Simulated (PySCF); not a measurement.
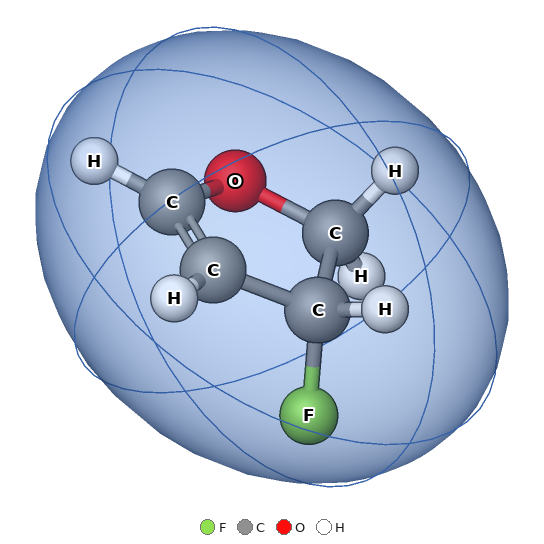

The ellipsoid shows the static dipole polarisability: its half-axes are proportional to the principal values. The computed structure is the end point of a PBE0-D3(BJ)/def2-SVP optimisation. No frequency run is at hand to confirm it as a minimum. Method: ωB97X-D/def2-SVPD (PySCF 2.14.0).

Question: How large and how anisotropic is the polarisability?

Answer: Principal values 40.9, 52.3, 55.7 bohr³; mean 49.6 bohr³ (7.35 Å³); anisotropy 13.4 bohr³, so the longest axis is 1.36 times the shortest.

The TDDFT wB97X-D/def2-SVPD run behind this (11 atoms in its input) needed 37 s on one thread of Arm Neoverse V1, with a peak memory of 0.8 GiB. The host was shared with other jobs.
